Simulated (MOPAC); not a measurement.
# MNDOD run of C2H3NO2 (SMILES OC1(O)C=N1)

Aim: the vertical ionisation energy of C2H3NO2 at MNDOD, from 2 runs. 

Program for the calculation: MOPAC 23.2.5.

7 further runs of the same task are left out: 7 set aside as unsound or not needed.

## Step 1: The structure to begin with

C2H3NO2: 8 atoms, total charge 0, spin state singlet. As SMILES, `OC1(O)C=N1`. The shape was relaxed beforehand at MNDOD. This is one conformer, not always the lowest.

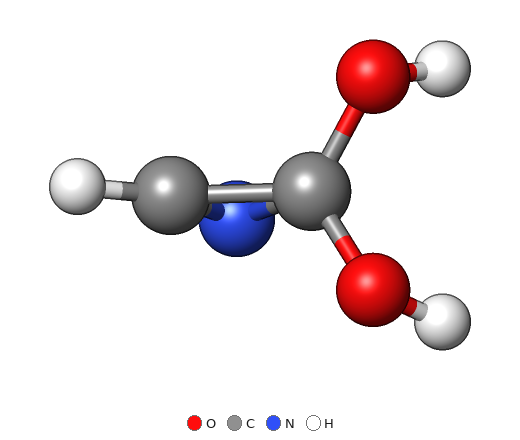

The structure, seen from a chosen angle (oxygen red, carbon grey, nitrogen blue, hydrogen white).

## Step 2: The harmonic vibrations at MNDOD

File calc.mop:

```
MNDOD SINGLET FORCE THERMO THREADS=1 AUX(PRECISION=6)
C2H3NO2, MNDOD

O     -0.674954 +1     1.338778 +1     0.169905 +1
C      0.028264 +1     0.167736 +1     0.023436 +1
O      1.391911 +1     0.329740 +1     0.063189 +1
C     -0.586094 +1    -1.134089 +1     0.425986 +1
N     -0.548831 +1    -0.921804 +1    -0.855731 +1
H     -0.706594 +1     1.851497 +1    -0.629106 +1
H      1.747966 +1     0.655249 +1    -0.755094 +1
H     -0.878571 +1    -1.815345 +1     1.194335 +1
```

Launch:

```console
mopac calc.mop
```

calc.out:

```text
MOPAC v23.2.5
MNDOD CALCULATION RESULTS
[...]
           Empirical Formula: C2 H3 N O2  =     8 atoms
      MOLECULAR POINT GROUP   :   Cs
[...]
 DIPOLE           X         Y         Z       TOTAL
 POINT-CHG.     0.345    -0.532     0.315     0.708
 HYBRID        -0.185     0.282    -0.605     0.692
 SUM            0.161    -0.249    -0.290     0.415
          GRADIENT NORM =   0.13811
[...]
          ZERO POINT ENERGY      37.156 KCAL/MOL
[...]
 FREQUENCY           204.40         O 3 -- H 7         +30.9% ( 98.7%)      1.0%
[...]
 FREQUENCY           351.00         O 1 -- H 6         +36.4% ( 58.8%)      0.1%
[...]
 FREQUENCY          1996.26         C 4 -- N 5         +40.0% ( 89.1%)    100.0%
[...]
 FREQUENCY          3553.53         C 4 -- H 8         +95.5% ( 99.9%)    100.0%
[...]
 FREQUENCY          3967.73         O 3 -- H 7         +49.8% ( 70.7%)     99.9%
[...]
 FREQUENCY          3971.35         O 1 -- H 6         +49.8% ( 70.7%)     99.9%
[...]
   TEMP. (K)   PARTITION FUNCTION   H.O.F.    ENTHALPY  HEAT CAPACITY ENTROPY
                                   KCAL/MOL   CAL/MOLE    CAL/K/MOL  CAL/K/MOL
 298.00  VIB.     0.3177D+01                  1301.5242    10.4593     6.6646
         ROT.     0.5936D+05                   888.3052     2.9809    24.8236
         INT.     0.1886D+06                  2189.8294    13.4402    31.4882
         TRA.     0.6037D+27                  1480.5087     4.9681    38.7798
         TOT.                      -29.372    3670.3381    18.4084    70.2679
 200.00  VIB.     0.1644D+01                   465.2085     6.5052     3.3138
         ROT.     0.3264D+05                   596.1780     2.9809    23.6349
[...]
           FORCE CONSTANT IN CARTESIAN COORDINATES (Millidynes/A)
    ATOM   CHEMICAL       X               Y               Z
   NUMBER   SYMBOL  FORCE CONSTANT  FORCE CONSTANT  FORCE CONSTANT
      1       O       11.273235        1.346434        8.429725
      2       C       12.835553       13.644694        4.599203
      3       O        2.656655        9.963482        8.429256
      4       C        4.073498        6.640332       18.214937
      5       N        1.981824        3.497121       15.167063
      6       H        2.487203        0.334349        7.172881
      7       H        0.264657        2.557638        7.172137
      8       H        1.116964        2.077723        4.689422
[...]
 * JOB ENDED NORMALLY *
[...]
```

Run time: 0.16 s. Hardware: 1 thread of Intel Xeon Platinum 8259CL at 2.50GHz (Skylake/Cascade Lake), shared host.

## Step 3: The doublet cation: the energy at MNDOD

File calc.mop:

```
MNDOD CHARGE=1 DISP 1SCF DOUBLET UHF AUX(PRECISION=9) THREADS=1
C2H3NO2 energy

O -0.674954 1 1.338778 1 0.169905 1
C 0.028264 1 0.167736 1 0.023436 1
O 1.391911 1 0.329740 1 0.063189 1
C -0.586094 1 -1.134089 1 0.425986 1
N -0.548831 1 -0.921804 1 -0.855731 1
H -0.706594 1 1.851497 1 -0.629106 1
H 1.747966 1 0.655249 1 -0.755094 1
H -0.878571 1 -1.815345 1 1.194335 1
```

Launch:

```console
mopac calc.mop
```

calc.out:

```text
MOPAC v23.2.5
MNDOD CALCULATION RESULTS
[...]
           Empirical Formula: C2 H3 N O2  =     8 atoms
      MOLECULAR POINT GROUP   :   Cs
[...]
     SCF FIELD WAS ACHIEVED
[...]
                              SUM =        210.30927 KCAL/MOL = FINAL HEAT OF FORMATION
          TOTAL ENERGY            =      -1137.56758 EV
          ELECTRONIC ENERGY       =      -3292.40307 EV
          CORE-CORE REPULSION     =       2154.83549 EV
          COSMO AREA              =        100.05 SQUARE ANGSTROMS
          COSMO VOLUME            =         83.73 CUBIC ANGSTROMS
          IONIZATION POTENTIAL    =         18.414300 EV
          ALPHA SOMO LUMO (EV)    =        -18.414 -6.990
          BETA  SOMO LUMO (EV)    =        -18.920 -9.986
          NO. OF ALPHA ELECTRONS  =         14
          NO. OF BETA  ELECTRONS  =         13
          MOLECULAR WEIGHT        =         73.0512         POINT GROUP:  Cs
[...]
                             CARTESIAN COORDINATES
   1    O       -0.674954000     1.338778000     0.169905000
   2    C        0.028264000     0.167736000     0.023436000
   3    O        1.391911000     0.329740000     0.063189000
   4    C       -0.586094000    -1.134089000     0.425986000
   5    N       -0.548831000    -0.921804000    -0.855731000
   6    H       -0.706594000     1.851497000    -0.629106000
   7    H        1.747966000     0.655249000    -0.755094000
   8    H       -0.878571000    -1.815345000     1.194335000
           Empirical Formula: C2 H3 N O2  =     8 atoms
      MOLECULAR POINT GROUP   :   Cs
[...]
              NET ATOMIC CHARGES AND DIPOLE CONTRIBUTIONS
  ATOM NO.   TYPE          CHARGE      No. of ELECS.   s-Pop       p-Pop
    1          O          -0.214025        6.2140     1.80923     4.40479
    2          C           0.374018        3.6260     1.20805     2.41794
    3          O          -0.213780        6.2138     1.80923     4.40455
    4          C           0.245240        3.7548     1.29486     2.45990
    5          N           0.015463        4.9845     1.81354     3.17100
    6          H           0.272524        0.7275     0.72748
    7          H           0.272554        0.7274     0.72745
    8          H           0.248006        0.7520     0.75199
 DIPOLE           X         Y         Z       TOTAL
 POINT-CHG.    -0.918    -1.888     0.052     2.100
 HYBRID         0.067     0.218    -0.742     0.776
 SUM           -0.851    -1.670    -0.690     1.997
[...]
                    (S**2)  =    0.773687
[...]
 * JOB ENDED NORMALLY *
[...]
```

Wall time 0.04 s (1 thread of Intel Xeon Platinum 8259CL at 2.50GHz (Skylake/Cascade Lake), shared host).

## Step 4: Summary of results

Level: MNDOD.

| quantity | value |
| --- | --- |
| run 2, MNDOD: heat of formation | -29.4 kcal/mol |
| run 2, MNDOD: lowest harmonic wavenumber | 204 cm⁻¹ |
| run 2, MNDOD: highest harmonic wavenumber | 3971 cm⁻¹ |
| run 2, MNDOD: zero-point energy | 155.5 kJ/mol |
| doublet cation: total energy | -41.80484 Eh |
| doublet cation: HOMO energy (over α and β) | -18.41 eV |
| doublet cation: LUMO energy (over α and β) | -9.99 eV |
| doublet cation: heat of formation | 210.3 kcal/mol |
| doublet cation: ⟨S²⟩ | 0.774 |
| vertical ionisation energy (to the doublet cation) | 10.394 eV |

Removing an electron at fixed nuclei costs 10.39 eV (240 kcal/mol). All 18 modes (run 2, MNDOD) are real, so the shape is a minimum at this level.
